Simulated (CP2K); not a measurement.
# Thiazole: bond lengths and angles

Thiazole (C₃H₃NS), its geometry optimised with PBE in CP2K. Hydrogen atoms carry no label.

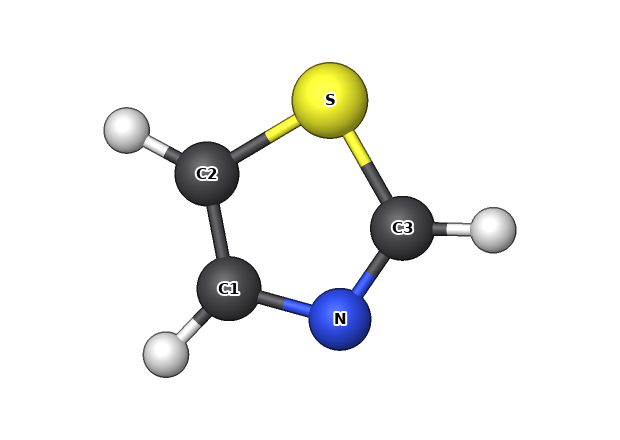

All atoms other than hydrogen lie in one plane, to within 0.01 Å. Among the bonds without hydrogen the shortest is a C–N bond with 1.313 Å, the longest an S–C bond with 1.733 Å.

| bond | length (Å) |
| --- | --- |
| C1–C2 | 1.375 |
| C1–N | 1.375 |
| C2–S | 1.715 |
| S–C3 | 1.733 |
| C3–N | 1.313 |

```
  angle  degrees
C2–C1–N    115.8
C1–C2–S    109.7
C2–S–C3     89.4
 S–C3–N    115.0
C1–N–C3    110.1
```

Measured cost: 3.9 min on 2 threads of Arm Neoverse V1, shared host (CP2K, relaxation, PBE, C3H3NS, 8 atoms, basis TZV2P-MOLOPT).
